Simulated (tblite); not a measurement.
Run report: C2H8O3Si3, geometry relaxation

The run: geometry relaxation of C2H8O3Si3, SMILES C=C[SiH]1O[SiH2]O[SiH2]O1. Method and program: GFN2-xTB geometry optimisation, gas phase (tblite 0.8.0).

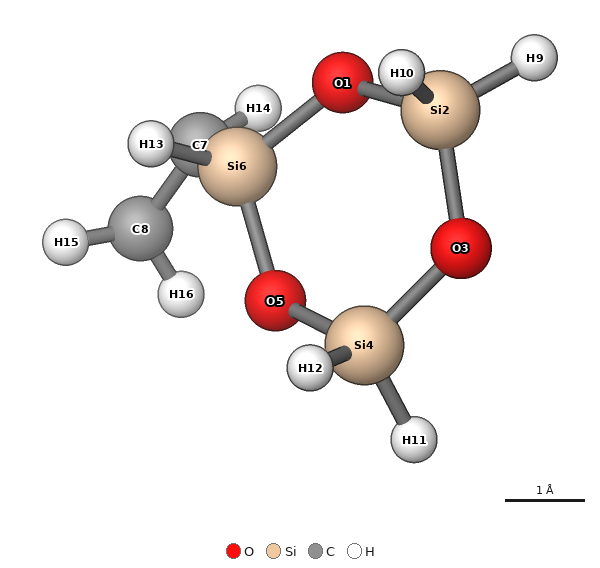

Figure 1. The input geometry (ball-and-stick view, seen at a tilt; atoms are numbered from 1 in the order of the input). Bond lengths as drawn: C–C 1.45 Å, C–H 1.03 to 1.06 Å, C–Si 1.84 Å, H–Si 1.40 to 1.43 Å and O–Si 1.77 to 1.80 Å.

The input:
```
{"job": {"kind": "relax", "xc": "GFN2-xTB", "basis": "xTB"}, "charge": 0, "multiplicity": 1}
O     -1.631554     0.868207     1.057984
Si    -3.112544     1.863497     0.792151
O     -3.269457     2.220588    -0.940970
Si    -1.920333     2.424630    -2.064564
O     -0.567088     1.383321    -1.593854
Si    -0.156968     0.944666     0.087535
C      0.700780    -0.679837     0.112861
C      1.661453    -0.913738    -0.951024
H     -4.231807     1.155803     1.255425
H     -2.965043     3.061007     1.519650
H     -2.336111     2.059653    -3.384913
H     -1.521489     3.770931    -2.067919
H      0.678561     1.948548     0.633294
H      0.096596    -1.478981     0.388799
H      2.487076    -0.253665    -0.944030
H      1.291441    -1.159076    -1.876310
```

The first line tells a small driver script what to run in tblite; the rest is the geometry in Å.

Command:
```bash
OMP_NUM_THREADS=1 python <driver script> task.json out
```

What the program printed:
```
step      E/eV     max force
  0    -704.61102    4.695
  1    -705.64661    2.336
  2    -706.33773    2.007
  3    -706.71235    2.058
  4    -707.02947    1.579
  5    -707.35914    1.270
  6    -707.52908    1.099
  7    -707.90222    1.273
  8    -708.19848    1.507
  9    -708.37940    1.009
 10    -708.43230    0.793
 11    -708.50697    0.885
 12    -708.53275    0.695
 13    -708.56650    0.445
 14    -708.58369    0.351
 15    -708.59324    0.345
 16    -708.61315    0.361
 17    -708.62478    0.251
 18    -708.63371    0.225
 19    -708.64169    0.246
 20    -708.65411    0.342
 21    -708.66852    0.359
 22    -708.68068    0.245
 23    -708.68813    0.200
 24    -708.69325    0.198
 25    -708.69897    0.187
 26    -708.70391    0.174
 27    -708.70721    0.137
 28    -708.70967    0.159
 29    -708.71208    0.129
 30    -708.71436    0.097
 31    -708.71608    0.088
 32    -708.71740    0.104
 33    -708.71917    0.107
 34    -708.72134    0.119
 35    -708.72331    0.107
 36    -708.72465    0.075
 37    -708.72570    0.074
 38    -708.72687    0.095
 39    -708.72833    0.111
 40    -708.72988    0.098
 41    -708.73126    0.085
 42    -708.73250    0.081
 43    -708.73381    0.084
 44    -708.73532    0.097
 45    -708.73679    0.106
 46    -708.73784    0.081
 47    -708.73851    0.059
 48    -708.73893    0.047
 49    -708.73931    0.052
 50    -708.73981    0.056
 51    -708.74038    0.074
 52    -708.74091    0.071
 53    -708.74132    0.047
 54    -708.74164    0.036
 55    -708.74194    0.047
 56    -708.74220    0.038
 57    -708.74240    0.036
 58    -708.74261    0.046
 59    -708.74287    0.051
 60    -708.74320    0.066
 61    -708.74352    0.055
 62    -708.74380    0.047
 63    -708.74406    0.050
 64    -708.74439    0.066
 65    -708.74481    0.079
 66    -708.74516    0.071
 67    -708.74537    0.042
 68    -708.74550    0.036
 69    -708.74564    0.029
 70    -708.74582    0.038
 71    -708.74603    0.029
 72    -708.74621    0.032
 73    -708.74632    0.024
 74    -708.74638    0.019
 75    -708.74643    0.019
 76    -708.74648    0.023
 77    -708.74656    0.028
 78    -708.74667    0.036
 79    -708.74678    0.033
 80    -708.74684    0.017
 81    -708.74688    0.017
 82    -708.74692    0.019
 83    -708.74699    0.032
 84    -708.74709    0.035
 85    -708.74717    0.022
 86    -708.74722    0.015
 87    -708.74726    0.015
 88    -708.74731    0.024
 89    -708.74738    0.029
 90    -708.74748    0.025
 91    -708.74760    0.023
 92    -708.74772    0.024
 93    -708.74784    0.022
 94    -708.74794    0.027
 95    -708.74803    0.024
 96    -708.74813    0.028
 97    -708.74824    0.032
 98    -708.74832    0.024
 99    -708.74836    0.012
100    -708.74838    0.010
101    -708.74840    0.012
102    -708.74843    0.021
103    -708.74846    0.019
104    -708.74848    0.012
105    -708.74850    0.010
106    -708.74852    0.015
107    -708.74854    0.021
108    -708.74856    0.016
109    -708.74857    0.011
110    -708.74859    0.011
111    -708.74860    0.020
112    -708.74862    0.028
113    -708.74865    0.029
114    -708.74869    0.021
115    -708.74874    0.016
116    -708.74879    0.024
117    -708.74887    0.035
118    -708.74898    0.041
119    -708.74912    0.036
120    -708.74931    0.030
121    -708.74957    0.039
122    -708.74985    0.060
123    -708.75011    0.057
124    -708.75037    0.042
125    -708.75061    0.037
126    -708.74881    0.259
127    -708.75098    0.033
128    -708.75121    0.036
129    -708.75083    0.215
130    -708.75194    0.026
131    -708.75226    0.030
132    -708.75077    0.254
133    -708.75268    0.040
134    -708.75291    0.047
135    -708.75265    0.175
136    -708.75343    0.050
137    -708.75363    0.053
138    -708.75396    0.095
139    -708.75421    0.050
140    -708.75447    0.031
141    -708.75482    0.032
142    -708.75510    0.040
143    -708.75527    0.029
144    -708.75546    0.042
145    -708.75562    0.050
146    -708.75581    0.048
147    -708.75611    0.071
148    -708.75636    0.074
149    -708.75653    0.096
150    -708.75679    0.032
151    -708.75701    0.020
152    -708.75734    0.054
153    -708.75765    0.038
154    -708.75797    0.077
155    -708.75836    0.049
156    -708.75856    0.049
157    -708.75875    0.027
158    -708.75916    0.058
159    -708.75936    0.084
160    -708.75954    0.071
161    -708.75973    0.037
162    -708.75986    0.044
163    -708.75999    0.033
164    -708.76010    0.024
165    -708.76019    0.018
166    -708.76027    0.025
167    -708.76036    0.030
168    -708.76043    0.024
169    -708.76049    0.025
170    -708.76054    0.015
171    -708.76058    0.014
172    -708.76062    0.014
173    -708.76066    0.013
174    -708.76069    0.013
175    -708.76074    0.015
176    -708.76078    0.021
177    -708.76082    0.012
178    -708.76085    0.012
179    -708.76087    0.014
180    -708.76089    0.015
181    -708.76093    0.014
182    -708.76096    0.012
183    -708.76098    0.013
184    -708.76101    0.012
185    -708.76103    0.012
186    -708.76105    0.020
187    -708.76108    0.020
188    -708.76110    0.026
189    -708.76112    0.019
190    -708.76115    0.011
191    -708.76118    0.012
192    -708.76121    0.015
193    -708.76123    0.019
194    -708.76125    0.020
195    -708.76128    0.023
196    -708.76130    0.025
197    -708.76132    0.021
198    -708.76133    0.014
199    -708.76135    0.009
200    -708.76138    0.015
201    -708.76138    0.015
202    -708.76168    0.010
203    -708.76173    0.011
204    -708.76178    0.019
205    -708.76180    0.007
```

Trajectory as extended XYZ (Å, eV, eV/Å), 7 of the 27 frames kept, from step=0 to step=205:
```
16
Properties=species:S:1:pos:R:3:forces:R:3 step=0 energy=-704.61102
O    -1.6316    0.8682    1.0580   -0.2540   1.7460  -2.1680
Si   -3.1125    1.8635    0.7922    2.8100  -1.2380  -2.8490
O    -3.2695    2.2206   -0.9410    2.4620  -0.3510   1.1540
Si   -1.9203    2.4246   -2.0646   -0.1320  -2.6430   2.3870
O    -0.5671    1.3833   -1.5939   -1.7180   0.9820   1.8950
Si   -0.1570    0.9447    0.0875   -2.5240   0.6870  -0.2460
C     0.7008   -0.6798    0.1129    2.5430  -0.0330  -2.4890
C     1.6615   -0.9137   -0.9510   -2.4150   1.9100   3.5440
H    -4.2318    1.1558    1.2554   -0.8070  -0.8950   0.0340
H    -2.9650    3.0610    1.5197    0.3660   1.0230   0.3830
H    -2.3361    2.0597   -3.3849   -0.2290  -0.5250  -0.2390
H    -1.5215    3.7709   -2.0679    0.4410   1.1640   0.3320
H     0.6786    1.9485    0.6333    0.3470   0.9080   0.1850
H     0.0966   -1.4790    0.3888   -1.3940  -1.4560  -0.3220
H     2.4871   -0.2537   -0.9440    0.5070   0.9420  -0.2790
H     1.2914   -1.1591   -1.8763   -0.0030  -2.2220  -1.3230
16
Properties=species:S:1:pos:R:3:forces:R:3 step=32 energy=-708.71740
O    -1.5822    1.0464    0.9397    0.0150  -0.0070   0.0040
Si   -2.9777    1.8578    0.7436    0.0320  -0.0420  -0.0070
O    -3.0733    2.3654   -0.7974   -0.0200  -0.0130   0.0240
Si   -1.9196    2.4959   -1.9374   -0.0290  -0.0290   0.0500
O    -0.5599    1.8034   -1.3817    0.0090  -0.0100  -0.0180
Si   -0.2242    1.0740    0.0393   -0.0340   0.0420  -0.0300
C     0.3946   -0.6630   -0.3030   -0.0360   0.0010  -0.0430
C     1.5301   -0.8704   -0.9492    0.0310   0.0320  -0.0080
H    -4.0246    0.8793    0.9756   -0.0030  -0.0010  -0.0770
H    -2.9447    3.0549    1.5700    0.0140  -0.0130   0.0410
H    -2.3747    1.7279   -3.0831   -0.0040  -0.0250   0.0060
H    -1.6376    3.9111   -2.0953    0.0260   0.0600  -0.0280
H     0.7187    1.9471    0.7271    0.0150   0.0490   0.0030
H    -0.1655   -1.5215    0.0396   -0.0450  -0.0140   0.0930
H     2.1061   -0.0425   -1.3238    0.0820   0.0260   0.0100
H     1.9379   -1.8502   -1.1399   -0.0520  -0.0570  -0.0200
16
Properties=species:S:1:pos:R:3:forces:R:3 step=72 energy=-708.74621
O    -1.4879    1.1281    0.9470   -0.0080  -0.0090   0.0050
Si   -2.9526    1.7979    0.7463   -0.0070   0.0120   0.0040
O    -3.0271    2.4916   -0.7219    0.0110  -0.0070   0.0010
Si   -1.9415    2.5423   -1.9304   -0.0100   0.0170  -0.0150
O    -0.5620    1.8430   -1.4321   -0.0170   0.0180  -0.0100
Si   -0.1649    1.1623   -0.0045    0.0020  -0.0050  -0.0090
C     0.3899   -0.6053   -0.2959    0.0030  -0.0180  -0.0050
C     1.5148   -0.9298   -0.9128    0.0100  -0.0070  -0.0010
H    -3.9121    0.7051    0.7555    0.0080   0.0020   0.0050
H    -3.0807    2.8725    1.7177    0.0020  -0.0110  -0.0070
H    -2.4705    1.7241   -3.0114    0.0220   0.0130   0.0050
H    -1.6443    3.9462   -2.1721   -0.0120  -0.0280   0.0110
H     0.7800    2.0715    0.6299    0.0210   0.0190  -0.0020
H    -0.2417   -1.4040    0.0746   -0.0110  -0.0050   0.0030
H     2.1846   -0.1767   -1.2934   -0.0050   0.0070   0.0060
H     1.8195   -1.9534   -1.0724   -0.0090   0.0020   0.0090
16
Properties=species:S:1:pos:R:3:forces:R:3 step=104 energy=-708.74848
O    -1.4426    1.1735    0.9514    0.0010   0.0070  -0.0040
Si   -2.9364    1.7737    0.7478    0.0010  -0.0020   0.0010
O    -3.0502    2.4329   -0.7337    0.0020   0.0050   0.0030
Si   -1.9600    2.5599   -1.9319    0.0000   0.0010   0.0010
O    -0.5683    1.8704   -1.4546   -0.0030   0.0020   0.0040
Si   -0.1433    1.1912   -0.0339    0.0030  -0.0070  -0.0030
C     0.3704   -0.5921   -0.3122    0.0030  -0.0060   0.0040
C     1.5093   -0.9566   -0.8790    0.0020   0.0090   0.0080
H    -3.8490    0.6422    0.7792   -0.0040   0.0020   0.0020
H    -3.1018    2.8545    1.7060    0.0010  -0.0040  -0.0050
H    -2.4572    1.7753   -3.0501    0.0000  -0.0030   0.0020
H    -1.6958    3.9783   -2.1143   -0.0020  -0.0010  -0.0010
H     0.8268    2.0973    0.5676   -0.0030  -0.0010  -0.0020
H    -0.3029   -1.3682    0.0336   -0.0060  -0.0030  -0.0060
H     2.2185   -0.2263   -1.2308    0.0090   0.0000   0.0000
H     1.7860   -1.9905   -1.0210   -0.0030   0.0010  -0.0040
16
Properties=species:S:1:pos:R:3:forces:R:3 step=136 energy=-708.75343
O    -1.3964    1.1991    0.9512   -0.0040   0.0010  -0.0220
Si   -2.9025    1.7803    0.7813   -0.0020   0.0010  -0.0070
O    -3.0669    2.4191   -0.7046   -0.0010   0.0000   0.0090
Si   -2.0126    2.5487   -1.9346    0.0040   0.0090   0.0230
O    -0.5899    1.9163   -1.4727    0.0030  -0.0060  -0.0060
Si   -0.1295    1.2092   -0.0764    0.0050  -0.0270  -0.0140
C     0.3364   -0.5744   -0.4325   -0.0080  -0.0060  -0.0180
C     1.5488   -0.9732   -0.7818   -0.0060   0.0300   0.0390
H    -3.8097    0.6449    0.8455    0.0130   0.0030   0.0110
H    -3.0469    2.8687    1.7344   -0.0050  -0.0040  -0.0100
H    -2.5153    1.7236   -3.0218   -0.0020   0.0090   0.0100
H    -1.7891    3.9686   -2.1511   -0.0070   0.0040  -0.0110
H     0.8734    2.0907    0.5034   -0.0030  -0.0020   0.0020
H    -0.4465   -1.3229   -0.3570    0.0220   0.0200   0.0040
H     2.3681   -0.2778   -0.8668   -0.0230  -0.0160   0.0030
H     1.7821   -2.0054   -0.9923    0.0150  -0.0160  -0.0120
16
Properties=species:S:1:pos:R:3:forces:R:3 step=176 energy=-708.76078
O    -1.2846    1.2103    0.8756    0.0040  -0.0040   0.0030
Si   -2.8123    1.7581    0.8315    0.0040   0.0000  -0.0010
O    -3.0973    2.4112   -0.6289   -0.0030  -0.0010   0.0010
Si   -2.1372    2.5775   -1.9298   -0.0090   0.0030   0.0010
O    -0.6706    1.9716   -1.5889   -0.0070  -0.0010   0.0000
Si   -0.0985    1.2477   -0.2434    0.0050  -0.0050   0.0000
C     0.3569   -0.5169   -0.6880    0.0060  -0.0200   0.0040
C     1.5537   -1.0538   -0.5172   -0.0050   0.0030   0.0080
H    -3.6779    0.5966    0.9581   -0.0060   0.0020  -0.0050
H    -2.9124    2.8339    1.8039    0.0020  -0.0010  -0.0010
H    -2.7074    1.7513   -2.9825    0.0020   0.0060   0.0000
H    -1.9673    4.0038   -2.1501    0.0020   0.0040  -0.0020
H     0.9338    2.1254    0.2859    0.0040   0.0040  -0.0010
H    -0.4221   -1.1363   -1.1214    0.0010   0.0000  -0.0050
H     2.3667   -0.4912   -0.0893    0.0010   0.0020  -0.0090
H     1.7798   -2.0735   -0.7913   -0.0010   0.0090   0.0070
16
Properties=species:S:1:pos:R:3:forces:R:3 step=205 energy=-708.76180
O    -1.3096    1.1748    0.8575    0.0030  -0.0010  -0.0010
Si   -2.8233    1.7609    0.8240   -0.0010   0.0000   0.0000
O    -3.0952    2.4445   -0.6249   -0.0020   0.0010   0.0000
Si   -2.1373    2.5988   -1.9286   -0.0040   0.0010   0.0000
O    -0.6947    1.9269   -1.6084    0.0060  -0.0030   0.0010
Si   -0.1188    1.2184   -0.2566   -0.0010   0.0000   0.0010
C     0.3649   -0.5445   -0.6753    0.0000   0.0000   0.0000
C     1.5776   -1.0453   -0.5089    0.0000   0.0000   0.0000
H    -3.7187    0.6203    0.9317   -0.0010  -0.0010   0.0000
H    -2.8961    2.8238    1.8128    0.0000   0.0010   0.0010
H    -2.7395    1.8149   -2.9947   -0.0010  -0.0020  -0.0020
H    -1.9160    4.0220   -2.1240    0.0000   0.0040   0.0000
H     0.9053    2.1084    0.2706    0.0010   0.0010   0.0000
H    -0.4043   -1.1935   -1.0813   -0.0020  -0.0020  -0.0010
H     2.3818   -0.4497   -0.1105    0.0020   0.0020   0.0010
H     1.8273   -2.0652   -0.7592    0.0000  -0.0020  -0.0010
```

Key numbers:

| quantity | value |
| --- | --- |
| outcome | converged |
| total energy | −708.7618 eV |
| hardware | 1 CPU thread, shared host |
| wall time | 11 s |
| peak memory | 0.18 GiB |

Hardware used: one thread of Arm Neoverse N1. The machine was shared with other jobs.
